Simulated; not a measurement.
**C11H11Cl2NRu (Ru(C6H6)Cl2(py)) (triplet): density, localisation and related maps**

Input file:

```
crystal:
  periodic: [false, false, false]
  atoms:
    - {symbol: Ru, position_ang: [0.252394, 1.111418, 0.109644]}
    - {symbol: C, position_ang: [-0.559724, 0.352932, 1.936915]}
    - {symbol: C, position_ang: [0.716653, -0.320935, 1.864539]}
    - {symbol: C, position_ang: [1.931166, 0.383981, 2.143481]}
    - {symbol: C, position_ang: [1.922756, 1.782639, 2.206938]}
    - {symbol: C, position_ang: [0.695324, 2.488682, 2.009723]}
    - {symbol: C, position_ang: [-0.553863, 1.786345, 2.001964]}
    - {symbol: H, position_ang: [-1.499088, -0.220397, 1.957617]}
    - {symbol: H, position_ang: [0.735831, -1.415277, 1.749658]}
    - {symbol: H, position_ang: [2.881497, -0.167666, 2.181066]}
    - {symbol: H, position_ang: [2.865615, 2.340273, 2.297546]}
    - {symbol: H, position_ang: [0.687990, 3.586753, 1.966969]}
    - {symbol: H, position_ang: [-1.498306, 2.350477, 2.001095]}
    - {symbol: Cl, position_ang: [2.336736, 1.162892, -1.086397]}
    - {symbol: Cl, position_ang: [-1.035898, 2.614342, -1.137104]}
    - {symbol: N, position_ang: [-0.381282, -0.384856, -1.140262]}
    - {symbol: C, position_ang: [-1.684209, -0.470740, -1.515065]}
    - {symbol: C, position_ang: [-2.170709, -1.546764, -2.263508]}
    - {symbol: C, position_ang: [-1.292695, -2.567117, -2.654672]}
    - {symbol: C, position_ang: [0.056351, -2.459575, -2.285164]}
    - {symbol: C, position_ang: [0.479166, -1.360459, -1.533312]}
    - {symbol: H, position_ang: [-2.322600, 0.371030, -1.211681]}
    - {symbol: H, position_ang: [-3.235842, -1.568743, -2.535677]}
    - {symbol: H, position_ang: [-1.651203, -3.426688, -3.240457]}
    - {symbol: H, position_ang: [0.794346, -3.220882, -2.576717]}
    - {symbol: H, position_ang: [1.529603, -1.201668, -1.247136]}
basis:
  gaussian: {orbitals: def2-TZVP, fitting: {mean_field: def2-universal-jkfit}, initial_orbitals: start.molden}
magnetization: {spin_polarized: true, initial_magnetization: 2}
hamiltonian: {xc: pbe0, dispersion: d4}
scf: {omitted_lower_state_checks: [starts]}
output: {orbitals: {seedname: orbitals}}
```

Command:

```sh
dft run in.yaml --threads 2 --pin off --events-out ev --progress --plain --max-ram 32768MiB --backend cuda --devices 0, --max-vram 18GiB
```

Geometry: PBE-D4/def2-SVP; core potentials replace the inner electrons of Ru.

The calculation used UKS PBE0-D4/def2-TZVP.

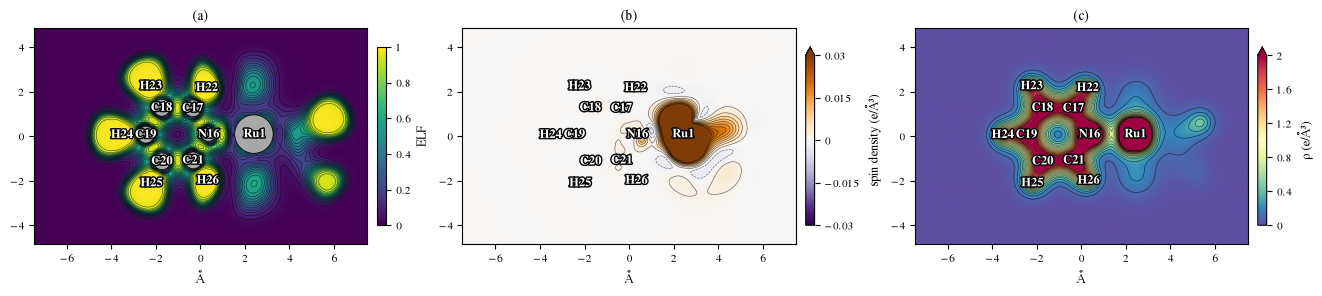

Figure 1. (a) ELF; (b) spin density; (c) electron density on the plane of atoms C17, C18 and H23. Grey discs cover the atomic cores in the ELF map.

Describe what can be read from this map.

Answer.
- The plane passes through Ru, N, C and H nuclei.
- C–N (1.36 Å): ρ is about 2.4 e/Å³ halfway; the ELF peaks at about 0.90 between the atoms: a covalent bond.
- C–C (1.40 Å): ρ at the midpoint is about 2.1 e/Å³; the ELF peaks at about 0.95 between the atoms; a covalent bond.
- Ru–N (2.05 Å): the density is about 0.74 e/Å³ at the midpoint; the ELF peaks at about 0.95 in the valence shell of N, 0.6 Å from its nucleus, and is about 0.20 at the midpoint.
- C–H (1.10 Å): ρ at the midpoint is about 2.1 e/Å³; the ELF climbs to about 1 towards the hydrogen, as it does in any bond to H (a covalent bond by its length).
- The unpaired spin (2 electrons) lies mostly on Ru1 (about 1.2), Cl14 (about 0.2), Cl15 (about 0.1), C4 (about 0.1), C5 (about 0.1) and C6 (about 0.1), in electrons by Hirshfeld's partition.

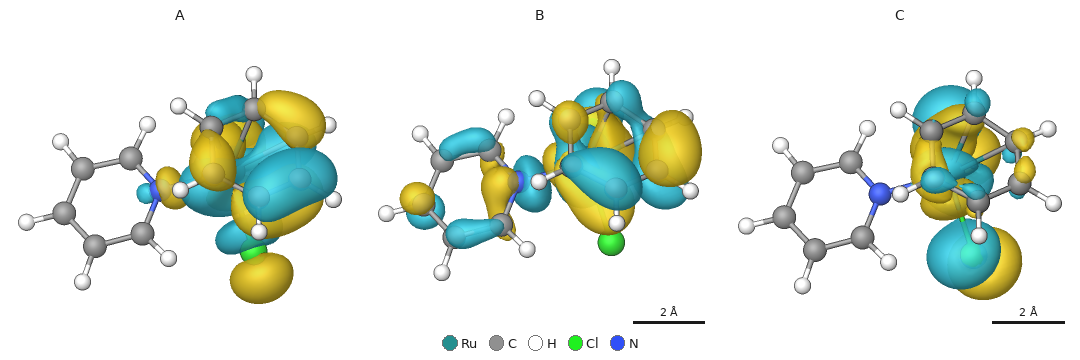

Figure 2. Three frontier orbitals at ±0.08 Å⁻³ᐟ² (yellow and cyan are the two phases), in no order.

Which picture is the HOMO−1, the HOMO and the LUMO? All are α orbitals.

Answer. C is the HOMO−1 (α) (−6.16 eV). Its weight (Hirshfeld) is mainly on Ru1 (about 40 %), Cl14 (about 25 %) and Cl15 (about 20 %). A is the HOMO (α) (−5.21 eV). It lies mainly on Ru1 (about 30 %), Cl14 (about 15 %), C5 (about 10 %), C4 (about 10 %), Cl15 (about 10 %) and C3 (about 5 %). B is the LUMO (α) (−1.82 eV). By Hirshfeld shares it lies mainly on Ru1 (about 35 %), C4 (about 10 %), C5 (about 10 %), Cl15 (about 10 %) and N16 (about 5 %).

What is the gap between the highest occupied and lowest empty α orbitals?

Answer. 3.39 eV between the orbital energies.

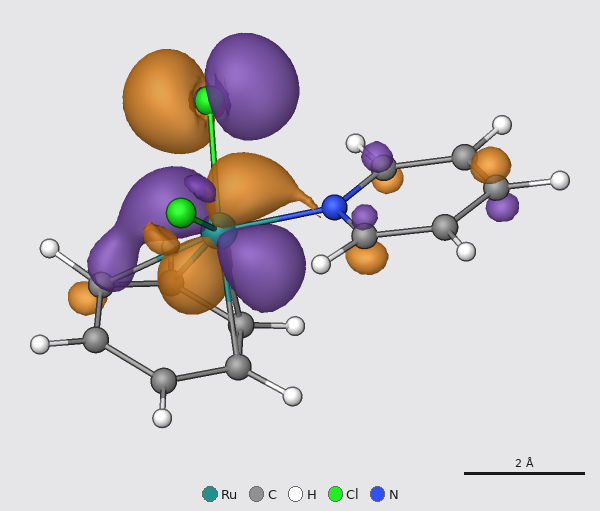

Figure 3. The HOMO−1 (β) at ±0.1 Å⁻³ᐟ² (orange and purple are the two phases), seen at an oblique angle.

Where does this orbital lie, and at what energy?

Answer. It lies mainly on Ru1 (about 55 %) and Cl15 (about 25 %). Its energy is −6.06 eV.

The PBE0-D4/def2-TZVP single point behind this (26 atoms in its input) took 6 s of wall time on one NVIDIA H100 GPU, with 2 threads of AMD EPYC 7R13. The host and GPU were shared, so the time is rough. The program was a development build.
